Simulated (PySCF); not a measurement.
# C5H6F2: core binding energies at several levels of theory, part 4 of 4

PySCF 2.14.0. Atoms count from 0.

**8. Core holes by ΔSCF: SCAN, X2C**

The job: settings as JSON, then the geometry in Å.

```
{"job": {"kind": "xps", "basis": "def2-TZVP"}, "charge": 0, "multiplicity": 1}
F     -2.999494    -0.266307    -0.036766
C     -1.731524     0.115912    -0.385882
C     -0.761895    -0.279312     0.713129
C      0.632447     0.040571     0.366871
C      1.788439     0.593241     0.517600
F      2.578174     1.350284     1.232744
C      1.731297    -0.239007    -0.688151
H     -1.717684     1.207758    -0.544427
H     -1.459840    -0.374397    -1.336399
H     -0.862563    -1.365209     0.884268
H     -1.043707     0.225831     1.649871
H      2.219273    -1.228845    -0.706953
H      1.660022     0.226603    -1.685908
```

With the program's defaults for keys left out, this is: delta-SCF UKS SCAN, def2-TZVP on the ionised atom, pcseg-1 elsewhere, spin-free X2C.

The log of the run:

```text
ground state, core basis on atom 0 (F), 145 functions
  cycle   1  E = -393.71696897  |g| = 6.48e-01
  cycle   2  E = -393.62349893  |g| = 1.01e+00
  cycle   3  E = -393.78685490  |g| = 1.43e-01
  cycle   4  E = -393.79059176  |g| = 6.25e-02
  cycle   5  E = -393.79128052  |g| = 3.12e-02
  cycle   6  E = -393.79150934  |g| = 5.14e-03
  cycle   7  E = -393.79151550  |g| = 1.51e-03
  cycle   8  E = -393.79151515  |g| = 5.72e-04
  cycle   9  E = -393.79151671  |g| = 1.16e-04
  E(ground) = -393.79568585 Eh
hole in F 1s of atom 0
  cycle   1  E = -367.44735031  |g| = 2.45e+00
  cycle   2  E = -365.97769885  |g| = 2.28e+00
  cycle   3  E = -367.42753832  |g| = 1.24e+00
  cycle   4  E = -368.25532910  |g| = 3.59e-01
  cycle   5  E = -368.25555449  |g| = 3.07e-01
  cycle   6  E = -368.29756231  |g| = 1.29e-01
  cycle   7  E = -368.30519232  |g| = 3.38e-02
  cycle   8  E = -368.30556324  |g| = 1.21e-02
  cycle   9  E = -368.30560685  |g| = 4.30e-03
  cycle  10  E = -368.30561583  |g| = 6.91e-04
  cycle  11  E = -368.30561491  |g| = 4.52e-04
  E(ion) = -368.31647119 Eh   <S^2> = 0.7565   hole on atom = 1.000   binding energy = 693.325 eV
ground state, core basis on atom 1 (C), 145 functions
  cycle   1  E = -393.75404671  |g| = 7.50e-02
  cycle   2  E = -393.75233512  |g| = 1.27e-01
  cycle   3  E = -393.75487374  |g| = 9.32e-03
  cycle   4  E = -393.75488870  |g| = 4.92e-03
  cycle   5  E = -393.75489526  |g| = 1.48e-03
  cycle   6  E = -393.75489499  |g| = 2.62e-04
  E(ground) = -393.75784589 Eh
hole in C 1s of atom 1
  cycle   1  E = -382.42833083  |g| = 1.46e+00
  cycle   2  E = -379.62646599  |g| = 2.37e+00
  cycle   3  E = -382.31050613  |g| = 1.21e+00
  cycle   4  E = -382.87703319  |g| = 4.58e-01
  cycle   5  E = -382.94948615  |g| = 2.02e-01
  cycle   6  E = -382.96160795  |g| = 6.08e-02
  cycle   7  E = -382.96283664  |g| = 3.82e-02
  cycle   8  E = -382.96345211  |g| = 1.64e-02
  cycle   9  E = -382.96359731  |g| = 2.97e-03
  cycle  10  E = -382.96360157  |g| = 2.38e-03
  cycle  11  E = -382.96360507  |g| = 1.15e-03
  cycle  12  E = -382.96360587  |g| = 4.13e-04
  E(ion) = -382.96677514 Eh   <S^2> = 0.7712   hole on atom = 1.000   binding energy = 293.640 eV
ground state, core basis on atom 2 (C), 145 functions
  cycle   1  E = -393.75145257  |g| = 2.25e-02
  cycle   2  E = -393.75139264  |g| = 2.77e-02
  cycle   3  E = -393.75155644  |g| = 7.41e-03
  cycle   4  E = -393.75156495  |g| = 4.53e-03
  cycle   5  E = -393.75156884  |g| = 7.75e-04
  cycle   6  E = -393.75156705  |g| = 3.12e-04
  E(ground) = -393.75484793 Eh
hole in C 1s of atom 2
  cycle   1  E = -382.47627555  |g| = 1.48e+00
  cycle   2  E = -381.38757593  |g| = 1.96e+00
  cycle   3  E = -382.78168625  |g| = 6.94e-01
  cycle   4  E = -382.92906861  |g| = 4.44e-01
  cycle   5  E = -383.02026778  |g| = 8.56e-02
  cycle   6  E = -383.02253506  |g| = 5.05e-02
  cycle   7  E = -383.02346110  |g| = 1.23e-02
  cycle   8  E = -383.02352684  |g| = 3.97e-03
  cycle   9  E = -383.02354059  |g| = 2.05e-03
  cycle  10  E = -383.02354462  |g| = 1.54e-03
  cycle  11  E = -383.02354929  |g| = 7.54e-04
  cycle  12  E = -383.02355092  |g| = 5.08e-04
  cycle  13  E = -383.02355145  |g| = 3.10e-04
  E(ion) = -383.02618964 Eh   <S^2> = 0.7684   hole on atom = 1.000   binding energy = 291.942 eV
ground state, core basis on atom 3 (C), 145 functions
  cycle   1  E = -393.75520065  |g| = 2.21e-02
  cycle   2  E = -393.75508371  |g| = 3.06e-02
  cycle   3  E = -393.75528913  |g| = 1.03e-02
  cycle   4  E = -393.75531430  |g| = 2.95e-03
  cycle   5  E = -393.75531400  |g| = 7.99e-04
  cycle   6  E = -393.75531503  |g| = 3.25e-04
  E(ground) = -393.75932595 Eh
hole in C 1s of atom 3
  cycle   1  E = -382.48159328  |g| = 1.48e+00
  cycle   2  E = -381.28898639  |g| = 2.02e+00
  cycle   3  E = -382.82942670  |g| = 7.10e-01
  cycle   4  E = -383.00401336  |g| = 3.17e-01
  cycle   5  E = -383.03733358  |g| = 1.09e-01
  cycle   6  E = -383.04211710  |g| = 3.23e-02
  cycle   7  E = -383.04263159  |g| = 1.12e-02
  cycle   8  E = -383.04273102  |g| = 7.53e-03
  cycle   9  E = -383.04279875  |g| = 3.41e-03
  cycle  10  E = -383.04282603  |g| = 2.61e-03
  cycle  11  E = -383.04283216  |g| = 9.83e-04
  cycle  12  E = -383.04283401  |g| = 4.00e-04
  E(ion) = -383.04646629 Eh   <S^2> = 0.8007   hole on atom = 1.000   binding energy = 291.512 eV
ground state, core basis on atom 4 (C), 145 functions
  cycle   1  E = -393.75732529  |g| = 2.80e-02
  cycle   2  E = -393.75670431  |g| = 5.85e-02
  cycle   3  E = -393.75747221  |g| = 7.65e-03
  cycle   4  E = -393.75748627  |g| = 3.07e-03
  cycle   5  E = -393.75748670  |g| = 8.68e-04
  cycle   6  E = -393.75748588  |g| = 2.42e-04
  E(ground) = -393.76158089 Eh
hole in C 1s of atom 4
  cycle   1  E = -382.41629283  |g| = 1.48e+00
  cycle   2  E = -376.09186940  |g| = 3.39e+00
  cycle   3  E = -382.47064559  |g| = 1.15e+00
  cycle   4  E = -382.89931034  |g| = 4.55e-01
  cycle   5  E = -382.94404069  |g| = 2.85e-01
  cycle   6  E = -382.96747203  |g| = 1.27e-01
  cycle   7  E = -382.97456872  |g| = 2.95e-02
  cycle   8  E = -382.97503187  |g| = 1.03e-02
  cycle   9  E = -382.97515131  |g| = 5.89e-03
  cycle  10  E = -382.97520488  |g| = 4.34e-03
  cycle  11  E = -382.97524643  |g| = 2.18e-03
  cycle  12  E = -382.97525741  |g| = 9.80e-04
  cycle  13  E = -382.97525753  |g| = 6.72e-04
  cycle  14  E = -382.97525679  |g| = 1.96e-04
  E(ion) = -382.97887557 Eh   <S^2> = 0.8154   hole on atom = 1.000   binding energy = 293.412 eV
ground state, core basis on atom 5 (F), 145 functions
  cycle   1  E = -393.79154238  |g| = 6.25e-02
  cycle   2  E = -393.78933202  |g| = 1.20e-01
  cycle   3  E = -393.79199038  |g| = 1.82e-02
  cycle   4  E = -393.79205634  |g| = 9.16e-03
  cycle   5  E = -393.79207621  |g| = 1.02e-03
  cycle   6  E = -393.79207415  |g| = 3.12e-04
  E(ground) = -393.79621390 Eh
hole in F 1s of atom 5
  cycle   1  E = -367.39393909  |g| = 2.46e+00
  cycle   2  E = -364.79637374  |g| = 2.58e+00
  cycle   3  E = -365.38023733  |g| = 2.17e+00
  cycle   4  E = -368.15499561  |g| = 4.95e-01
  cycle   5  E = -368.18326438  |g| = 4.05e-01
  cycle   6  E = -368.26057764  |g| = 1.19e-01
  cycle   7  E = -368.26636461  |g| = 6.05e-02
  cycle   8  E = -368.26781358  |g| = 1.16e-02
  cycle   9  E = -368.26786878  |g| = 3.24e-03
  cycle  10  E = -368.26788609  |g| = 2.56e-03
  cycle  11  E = -368.26790218  |g| = 2.13e-03
  cycle  12  E = -368.26792591  |g| = 1.91e-03
  cycle  13  E = -368.26796123  |g| = 1.36e-03
  cycle  14  E = -368.26797895  |g| = 7.28e-04
  cycle  15  E = -368.26797943  |g| = 4.12e-04
  E(ion) = -368.27898882 Eh   <S^2> = 0.7689   hole on atom = 1.000   binding energy = 694.359 eV
ground state, core basis on atom 6 (C), 145 functions
  cycle   1  E = -393.75222660  |g| = 8.97e-02
  cycle   2  E = -393.74902882  |g| = 1.63e-01
  cycle   3  E = -393.75336346  |g| = 1.91e-02
  cycle   4  E = -393.75345638  |g| = 4.21e-03
  cycle   5  E = -393.75345764  |g| = 1.50e-03
  cycle   6  E = -393.75345929  |g| = 3.68e-04
  E(ground) = -393.75610019 Eh
hole in C 1s of atom 6
  cycle   1  E = -382.48045107  |g| = 1.47e+00
  cycle   2  E = -381.63672673  |g| = 1.82e+00
  cycle   3  E = -382.92638450  |g| = 5.04e-01
  cycle   4  E = -383.00298440  |g| = 2.92e-01
  cycle   5  E = -383.02866573  |g| = 7.86e-02
  cycle   6  E = -383.03056772  |g| = 3.73e-02
  cycle   7  E = -383.03122159  |g| = 1.47e-02
  cycle   8  E = -383.03133474  |g| = 4.32e-03
  cycle   9  E = -383.03135919  |g| = 1.86e-03
  cycle  10  E = -383.03136235  |g| = 9.63e-04
  cycle  11  E = -383.03136417  |g| = 4.24e-04
  E(ion) = -383.03381226 Eh   <S^2> = 0.7730   hole on atom = 1.000   binding energy = 291.768 eV
```

Wall time 54 s (1 thread of Arm Neoverse V1, shared host); peak memory 0.5 GiB.

The holes in one table. −ε is the ground-state orbital energy:

| hole | stands for | environment | ΔSCF (eV) | −ε (eV) | ⟨S²⟩ |
| --- | --- | --- | --- | --- | --- |
| F1s on F0 | F0 | fluorine on an sp3 carbon | 693.32 | 666.5 | 0.756 |
| C1s on C1 | C1 | sp3 CH2 bonded to F | 293.64 | 275.8 | 0.771 |
| C1s on C2 | C2 | allylic sp3 CH2 | 291.94 | 274.4 | 0.768 |
| C1s on C3 | C3 | fully substituted alkene carbon | 291.51 | 274.4 | 0.801 |
| C1s on C4 | C4 | fully substituted alkene carbon bonded to F | 293.41 | 276.2 | 0.815 |
| F1s on F5 | F5 | vinylic fluorine | 694.36 | 668.0 | 0.769 |
| C1s on C6 | C6 | three-membered-ring carbon | 291.77 | 274.4 | 0.773 |

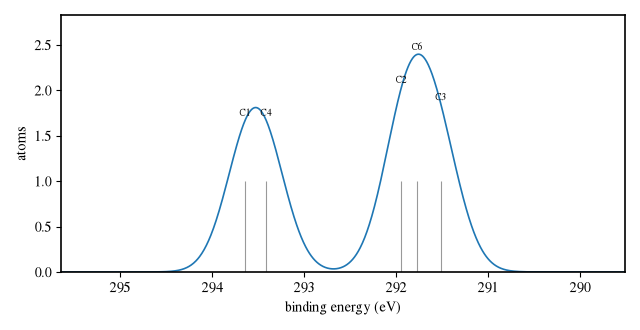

The C1s photoelectron lines, weighted by the number of atoms. Lines are broadened to a width of 0.60 eV (Gaussian).

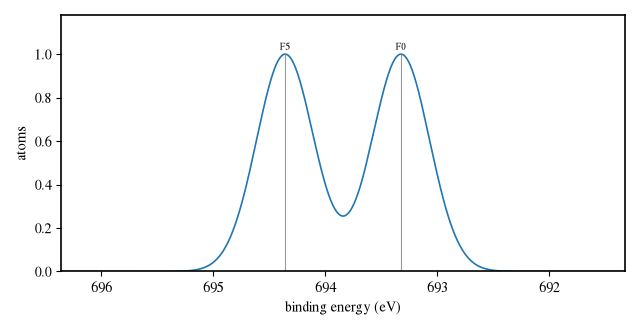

The F1s photoelectron lines, weighted by the number of atoms. Lines are broadened to a width of 0.60 eV (Gaussian).

**9. Core-electron binding energies: SCAN, non-relativistic**

Settings changed since step 8:

```diff
@@ -1,2 +1,2 @@
-{"job": {"kind": "xps", "basis": "def2-TZVP"}, "charge": 0, "multiplicity": 1}
+{"job": {"kind": "xps", "x2c": false}, "charge": 0, "multiplicity": 1}
 F     -2.999494    -0.266307    -0.036766
```

Level: delta-SCF UKS SCAN, pcX-2 on the ionised atom, pcseg-1 elsewhere, non-relativistic.

The log of the run:

```text
ground state, core basis on atom 0 (F), 159 functions
  cycle   1  E = -393.48107878  |g| = 6.49e-01
  cycle   2  E = -393.38869282  |g| = 1.01e+00
  cycle   3  E = -393.54967791  |g| = 1.45e-01
  cycle   4  E = -393.55320643  |g| = 7.02e-02
  cycle   5  E = -393.55411346  |g| = 3.33e-02
  cycle   6  E = -393.55436722  |g| = 5.88e-03
  cycle   7  E = -393.55437579  |g| = 1.66e-03
  cycle   8  E = -393.55437494  |g| = 6.90e-04
  cycle   9  E = -393.55437713  |g| = 1.27e-04
  E(ground) = -393.55880028 Eh
hole in F 1s of atom 0
  cycle   1  E = -367.23502732  |g| = 2.57e+00
  cycle   2  E = -365.72500822  |g| = 2.54e+00
  cycle   3  E = -367.37232971  |g| = 1.15e+00
  cycle   4  E = -368.06996484  |g| = 3.50e-01
  cycle   5  E = -368.07459561  |g| = 2.89e-01
  cycle   6  E = -368.11160952  |g| = 1.20e-01
  cycle   7  E = -368.11814073  |g| = 3.24e-02
  cycle   8  E = -368.11849390  |g| = 9.08e-03
  cycle   9  E = -368.11851746  |g| = 3.82e-03
  cycle  10  E = -368.11852353  |g| = 6.48e-04
  cycle  11  E = -368.11852371  |g| = 3.86e-04
  E(ion) = -368.12946686 Eh   <S^2> = 0.7571   hole on atom = 1.000   binding energy = 691.967 eV
ground state, core basis on atom 1 (C), 159 functions
  cycle   1  E = -393.51594861  |g| = 7.90e-02
  cycle   2  E = -393.51446776  |g| = 1.19e-01
  cycle   3  E = -393.51665009  |g| = 1.35e-02
  cycle   4  E = -393.51664626  |g| = 1.25e-02
  cycle   5  E = -393.51668487  |g| = 2.19e-03
  cycle   6  E = -393.51668547  |g| = 2.95e-04
  E(ground) = -393.51926763 Eh
hole in C 1s of atom 1
  cycle   1  E = -382.19134024  |g| = 1.50e+00
  cycle   2  E = -379.30187743  |g| = 2.55e+00
  cycle   3  E = -382.30709108  |g| = 9.90e-01
  cycle   4  E = -382.66709256  |g| = 4.53e-01
  cycle   5  E = -382.73350364  |g| = 1.60e-01
  cycle   6  E = -382.74029041  |g| = 6.12e-02
  cycle   7  E = -382.74156089  |g| = 3.24e-02
  cycle   8  E = -382.74204794  |g| = 1.15e-02
  cycle   9  E = -382.74212139  |g| = 2.54e-03
  cycle  10  E = -382.74212657  |g| = 1.82e-03
  cycle  11  E = -382.74212757  |g| = 9.67e-04
  cycle  12  E = -382.74212775  |g| = 4.85e-04
  E(ion) = -382.74533374 Eh   <S^2> = 0.7724   hole on atom = 1.000   binding energy = 293.174 eV
ground state, core basis on atom 2 (C), 159 functions
  cycle   1  E = -393.51326010  |g| = 4.17e-02
  cycle   2  E = -393.51321309  |g| = 2.44e-02
  cycle   3  E = -393.51324766  |g| = 2.08e-02
  cycle   4  E = -393.51332962  |g| = 8.70e-03
  cycle   5  E = -393.51334842  |g| = 1.05e-03
  cycle   6  E = -393.51334758  |g| = 4.01e-04
  E(ground) = -393.51628415 Eh
hole in C 1s of atom 2
  cycle   1  E = -382.23978464  |g| = 1.51e+00
  cycle   2  E = -381.09914134  |g| = 2.11e+00
  cycle   3  E = -382.59441351  |g| = 6.49e-01
  cycle   4  E = -382.69731256  |g| = 4.68e-01
  cycle   5  E = -382.79927718  |g| = 8.81e-02
  cycle   6  E = -382.80149633  |g| = 5.09e-02
  cycle   7  E = -382.80242837  |g| = 1.29e-02
  cycle   8  E = -382.80249357  |g| = 5.13e-03
  cycle   9  E = -382.80251061  |g| = 2.05e-03
  cycle  10  E = -382.80251622  |g| = 1.74e-03
  cycle  11  E = -382.80252080  |g| = 7.91e-04
  cycle  12  E = -382.80252150  |g| = 5.79e-04
  cycle  13  E = -382.80252334  |g| = 3.46e-04
  E(ion) = -382.80517995 Eh   <S^2> = 0.7701   hole on atom = 1.000   binding energy = 291.464 eV
ground state, core basis on atom 3 (C), 159 functions
  cycle   1  E = -393.51652397  |g| = 4.32e-02
  cycle   2  E = -393.51635628  |g| = 3.39e-02
  cycle   3  E = -393.51641166  |g| = 3.00e-02
  cycle   4  E = -393.51661491  |g| = 8.16e-03
  cycle   5  E = -393.51663307  |g| = 9.38e-04
  cycle   6  E = -393.51663255  |g| = 3.47e-04
  E(ground) = -393.52024391 Eh
hole in C 1s of atom 3
  cycle   1  E = -382.24531393  |g| = 1.52e+00
  cycle   2  E = -380.99637913  |g| = 2.19e+00
  cycle   3  E = -382.66041635  |g| = 6.34e-01
  cycle   4  E = -382.77305754  |g| = 3.68e-01
  cycle   5  E = -382.81819255  |g| = 1.12e-01
  cycle   6  E = -382.82274279  |g| = 3.45e-02
  cycle   7  E = -382.82327750  |g| = 1.41e-02
  cycle   8  E = -382.82340444  |g| = 7.92e-03
  cycle   9  E = -382.82345862  |g| = 3.41e-03
  cycle  10  E = -382.82348432  |g| = 2.47e-03
  cycle  11  E = -382.82349208  |g| = 1.01e-03
  cycle  12  E = -382.82349312  |g| = 4.30e-04
  E(ion) = -382.82715310 Eh   <S^2> = 0.8020   hole on atom = 1.000   binding energy = 290.974 eV
ground state, core basis on atom 4 (C), 159 functions
  cycle   1  E = -393.51939798  |g| = 4.23e-02
  cycle   2  E = -393.51915542  |g| = 3.76e-02
  cycle   3  E = -393.51922344  |g| = 3.27e-02
  cycle   4  E = -393.51946915  |g| = 5.03e-03
  cycle   5  E = -393.51947626  |g| = 1.04e-03
  cycle   6  E = -393.51947739  |g| = 3.34e-04
  E(ground) = -393.52321403 Eh
hole in C 1s of atom 4
  cycle   1  E = -382.17925640  |g| = 1.51e+00
  cycle   2  E = -375.76775137  |g| = 3.55e+00
  cycle   3  E = -382.26859060  |g| = 1.13e+00
  cycle   4  E = -382.68315960  |g| = 4.57e-01
  cycle   5  E = -382.72524577  |g| = 2.75e-01
  cycle   6  E = -382.74824864  |g| = 1.18e-01
  cycle   7  E = -382.75418443  |g| = 3.04e-02
  cycle   8  E = -382.75464404  |g| = 1.02e-02
  cycle   9  E = -382.75474364  |g| = 5.48e-03
  cycle  10  E = -382.75478656  |g| = 3.92e-03
  cycle  11  E = -382.75482249  |g| = 1.89e-03
  cycle  12  E = -382.75483148  |g| = 7.75e-04
  cycle  13  E = -382.75483239  |g| = 6.84e-04
  cycle  14  E = -382.75483303  |g| = 2.15e-04
  E(ion) = -382.75852392 Eh   <S^2> = 0.8161   hole on atom = 1.000   binding energy = 292.922 eV
ground state, core basis on atom 5 (F), 159 functions
  cycle   1  E = -393.55463376  |g| = 6.86e-02
  cycle   2  E = -393.55319275  |g| = 9.69e-02
  cycle   3  E = -393.55475492  |g| = 3.17e-02
  cycle   4  E = -393.55492945  |g| = 1.46e-02
  cycle   5  E = -393.55497880  |g| = 8.76e-04
  cycle   6  E = -393.55497720  |g| = 3.56e-04
  E(ground) = -393.55945323 Eh
hole in F 1s of atom 5
  cycle   1  E = -367.18216307  |g| = 2.58e+00
  cycle   2  E = -364.54557382  |g| = 2.82e+00
  cycle   3  E = -365.69643024  |g| = 2.02e+00
  cycle   4  E = -368.02022486  |g| = 3.81e-01
  cycle   5  E = -368.02989700  |g| = 3.17e-01
  cycle   6  E = -368.07562654  |g| = 9.48e-02
  cycle   7  E = -368.07918383  |g| = 4.86e-02
  cycle   8  E = -368.08019752  |g| = 9.97e-03
  cycle   9  E = -368.08024687  |g| = 3.27e-03
  cycle  10  E = -368.08026419  |g| = 2.66e-03
  cycle  11  E = -368.08028623  |g| = 2.21e-03
  cycle  12  E = -368.08031102  |g| = 1.94e-03
  cycle  13  E = -368.08034422  |g| = 1.35e-03
  cycle  14  E = -368.08036309  |g| = 6.77e-04
  cycle  15  E = -368.08036269  |g| = 3.47e-04
  E(ion) = -368.09163754 Eh   <S^2> = 0.7704   hole on atom = 1.000   binding energy = 693.015 eV
ground state, core basis on atom 6 (C), 159 functions
  cycle   1  E = -393.51336705  |g| = 9.86e-02
  cycle   2  E = -393.51004781  |g| = 1.66e-01
  cycle   3  E = -393.51450713  |g| = 2.33e-02
  cycle   4  E = -393.51455670  |g| = 1.86e-02
  cycle   5  E = -393.51464174  |g| = 2.53e-03
  cycle   6  E = -393.51464142  |g| = 4.67e-04
  E(ground) = -393.51692357 Eh
hole in C 1s of atom 6
  cycle   1  E = -382.24351179  |g| = 1.50e+00
  cycle   2  E = -381.33862558  |g| = 1.99e+00
  cycle   3  E = -382.73214081  |g| = 4.49e-01
  cycle   4  E = -382.77861156  |g| = 3.11e-01
  cycle   5  E = -382.80784792  |g| = 8.28e-02
  cycle   6  E = -382.80984321  |g| = 3.78e-02
  cycle   7  E = -382.81047164  |g| = 1.69e-02
  cycle   8  E = -382.81061227  |g| = 5.97e-03
  cycle   9  E = -382.81063814  |g| = 1.85e-03
  cycle  10  E = -382.81064194  |g| = 1.16e-03
  cycle  11  E = -382.81064327  |g| = 3.90e-04
  E(ion) = -382.81303391 Eh   <S^2> = 0.7747   hole on atom = 1.000   binding energy = 291.268 eV
```

It took 55 s on 1 thread of Arm Neoverse V1, shared host; peak memory 0.58 GiB.

Binding energies by hole, beside the orbital energy of the ground state; the difference holds orbital relaxation and, for a density functional, its self-interaction error:

| hole | stands for | environment | ΔSCF (eV) | −ε (eV) | ⟨S²⟩ |
| --- | --- | --- | --- | --- | --- |
| F1s on F0 | F0 | fluorine on an sp3 carbon | 691.97 | 665.9 | 0.757 |
| C1s on C1 | C1 | sp3 CH2 bonded to F | 293.17 | 275.9 | 0.772 |
| C1s on C2 | C2 | allylic sp3 CH2 | 291.46 | 274.4 | 0.770 |
| C1s on C3 | C3 | fully substituted alkene carbon | 290.97 | 274.4 | 0.802 |
| C1s on C4 | C4 | fully substituted alkene carbon bonded to F | 292.92 | 276.3 | 0.816 |
| F1s on F5 | F5 | vinylic fluorine | 693.01 | 667.3 | 0.770 |
| C1s on C6 | C6 | three-membered-ring carbon | 291.27 | 274.4 | 0.775 |

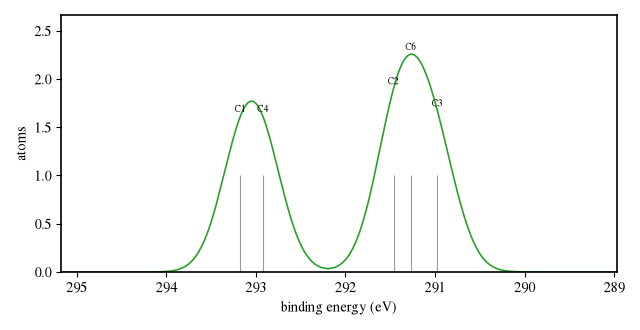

The C1s photoelectron lines, weighted by the number of atoms. Lines are broadened to a width of 0.60 eV (Gaussian).

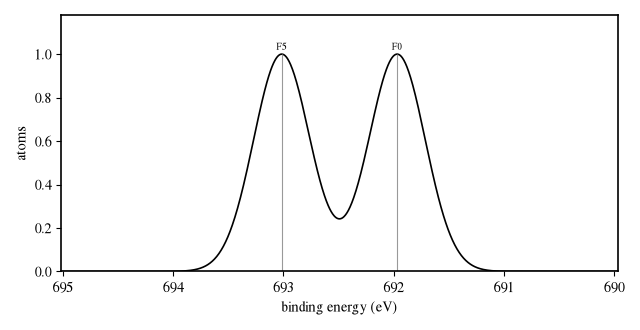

The F1s photoelectron lines, weighted by the number of atoms. Lines are broadened to a width of 0.60 eV (Gaussian).

**10. Summary of results**

This closing draws on all 4 parts.

```
                                                  quantity                                                     value
                          C1s binding energies, SCAN/pcX-2  C1 293.27, C4 293.02, C2 291.57, C6 291.37, C3 291.08 eV
                          F1s binding energies, SCAN/pcX-2                                   F5 693.66, F0 692.61 eV
                         C1s binding energies, B3LYP/pcX-2  C1 293.37, C4 293.14, C2 291.65, C6 291.48, C3 291.23 eV
                         F1s binding energies, B3LYP/pcX-2                                   F5 693.35, F0 692.31 eV
                          C1s binding energies, PBE0/pcX-2  C1 292.81, C4 292.62, C2 291.12, C6 290.97, C3 290.75 eV
                          F1s binding energies, PBE0/pcX-2                                   F5 692.80, F0 691.73 eV
                           C1s binding energies, PBE/pcX-2  C1 292.30, C4 292.07, C2 290.67, C6 290.49, C3 290.28 eV
                           F1s binding energies, PBE/pcX-2                                   F5 692.50, F0 691.47 eV
C1s binding energies, HF/pcX-2 (standing for 3 of 5 atoms)                        C1 293.40, C2 291.54, C6 291.41 eV
                            F1s binding energies, HF/pcX-2                                   F5 692.90, F0 691.70 eV
                          C1s binding energies, SCAN/pcX-1  C1 293.27, C4 293.08, C2 291.57, C6 291.39, C3 291.11 eV
                          F1s binding energies, SCAN/pcX-1                                   F5 693.82, F0 692.70 eV
                      C1s binding energies, SCAN/def2-TZVP  C1 293.64, C4 293.41, C2 291.94, C6 291.77, C3 291.51 eV
                      F1s binding energies, SCAN/def2-TZVP                                   F5 694.36, F0 693.32 eV
        C1s binding energies, SCAN/pcX-2, non-relativistic  C1 293.17, C4 292.92, C2 291.46, C6 291.27, C3 290.97 eV
        F1s binding energies, SCAN/pcX-2, non-relativistic                                   F5 693.01, F0 691.97 eV
```

What this shows: Single values in the summary come from the first sound run of each kind (SCAN/pcX-2), which need not be the best level. At SCAN/pcX-2: C1 (sp3 CH2 bonded to F) binds its C1s electron 2.20 eV more tightly than C3 (fully substituted alkene carbon). At SCAN/pcX-2: The F1s levels kept as sound span 1.05 eV, from F0 (fluorine on an sp3 carbon) up to F5 (vinylic fluorine). At PBE0/pcX-2: The C1s levels kept as sound span 2.06 eV, from C3 (fully substituted alkene carbon) up to C1 (sp3 CH2 bonded to F). At SCAN/pcX-1: The C1s levels kept as sound span 2.16 eV, from C3 (fully substituted alkene carbon) up to C1 (sp3 CH2 bonded to F). At SCAN/def2-TZVP: The F1s levels kept as sound span 1.03 eV, from F0 (fluorine on an sp3 carbon) up to F5 (vinylic fluorine).
